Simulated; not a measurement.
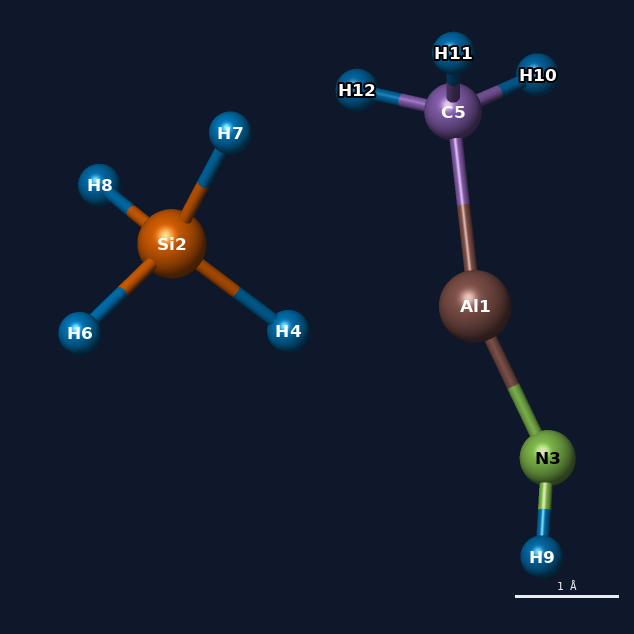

Atoms carry their numbers in the input. The computed structure is the end point of a PBE0-D4/def2-TZVP optimisation.

Give these bond angles: N3–Al1–C5, Al1–N3–H9, Al1–C5–H10, Al1–C5–H11.

```csv
angle,degrees
N3–Al1–C5,156.7
Al1–N3–H9,145.4
Al1–C5–H10,109.6
Al1–C5–H11,111.4
```

Run time: the PBE0-D4/def2-TZVP run behind this (12 atoms in its input) took 2.4 min of wall time on 4 threads of Intel Xeon at 2.5 GHz. The host was shared, and the program was a development build.
